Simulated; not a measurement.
# Structure: Germanene bilayer

Germanene bilayer; a = 3.957 Å in the plane. The picture shows the structure after relaxing cell and atoms with RPBE with D3(BJ) dispersion.

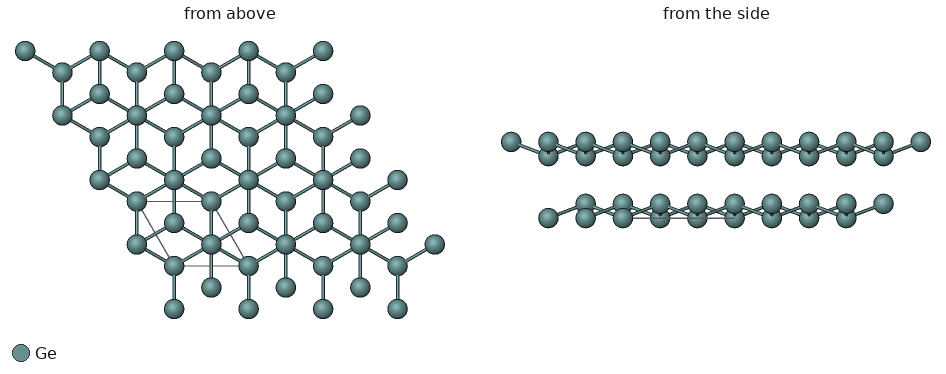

Two layers lie on one another. The gap between them, from the highest nuclei of one to the lowest of the next, measures 2.54 Å, and no bonds cross it. The closest atoms on its two sides are 3.42 Å apart. Around each Ge lie three Ge, 2.41 Å away.

Cost of the run (cell relaxation, RPBE-D3(BJ), Ge, 4 atoms, k-mesh 12×12×1, cutoff 420 eV): 44 s of wall time on 4 threads of Arm Neoverse V2, shared host.
